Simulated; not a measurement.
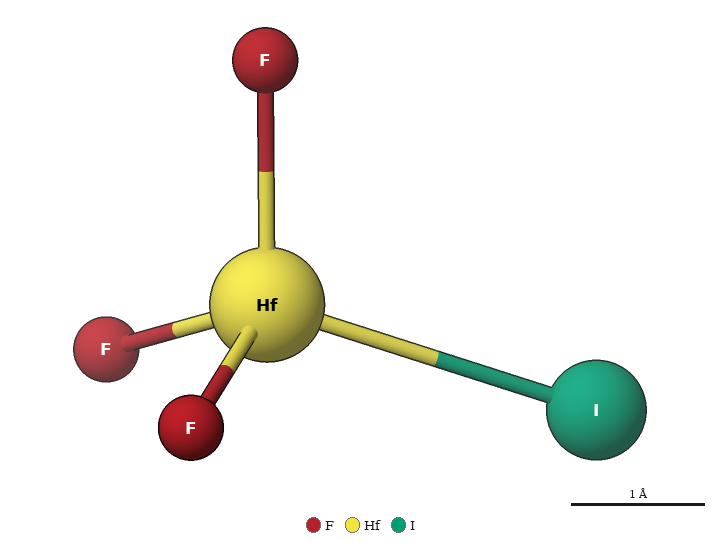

Starting geometry of the run.

Input file:

```yaml
crystal:
  periodic: [false, false, false]
  atoms:
    - {symbol: F, position_ang: [-0.752838, -0.292656, 1.759077]}
    - {symbol: Hf, position_ang: [0.004697, -0.156690, 0.034745]}
    - {symbol: F, position_ang: [1.742752, -0.893408, 0.080809]}
    - {symbol: F, position_ang: [-1.045866, -1.166992, -1.165790]}
    - {symbol: I, position_ang: [0.101156, 2.436048, -0.750241]}
basis:
  gaussian: {orbitals: def2-SVP}
hamiltonian: {xc: {name: r2SCAN}, dispersion: d4}
md: {timestep: 2 fs, n_steps: 20, ensemble: nve, temperature: 300, initial_velocities: maxwell_boltzmann, seed: 85}
```

It was started with:

```sh
dft run in.yaml --threads 4 --pin off --events-out ev --progress --plain --max-ram 10444MiB
```

Output (its end):

```
mean field -17560.98555905 eV, -645.3543160314 hartree, gradient 6.5e-6 eV, S^2 0.000000; 1 other end points of the search recorded, 0 dependent functions left out
the calculation of the forces begins
reference -17560.98558281 eV, -645.3543169049 hartree; 32, 32 occupied and 68, 68 virtual orbitals, 1074 factors
md step    20: t =    40.00 fs  T =    34.1 K  F+E_penalty+E_count = -17561.01173922 eV  E_kin = 0.013238 eV  conserved = -17560.99850072 eV  (49 SCF iters)
Total energy: -17561.01176299 eV, -645.3552790085 hartree
Atom 0 at    -0.845602    -0.353007     1.662735 Å, force    -0.680410    -0.124703     1.782188 eV/Å
Atom 1 at     0.020394    -0.145080     0.046212 Å, force     0.373501     0.341033    -1.206656 eV/Å
Atom 2 at     1.778324    -0.830222     0.035872 Å, force     0.575694    -0.364516     0.072899 eV/Å
Atom 3 at    -1.126187    -1.078223    -1.112132 Å, force    -0.264192    -0.410251    -0.546938 eV/Å
Atom 4 at     0.099665     2.406006    -0.753252 Å, force    -0.004594     0.558437    -0.101492 eV/Å
Dipole moment:     0.059592    -0.032149     0.072129 e Å
```

Self-consistency was reached.

Timing: a run of the calculation behind this (5 atoms in its input) needed 44 s of wall time on 4 threads of Arm Neoverse V2. The host was shared, and the program was a development build.
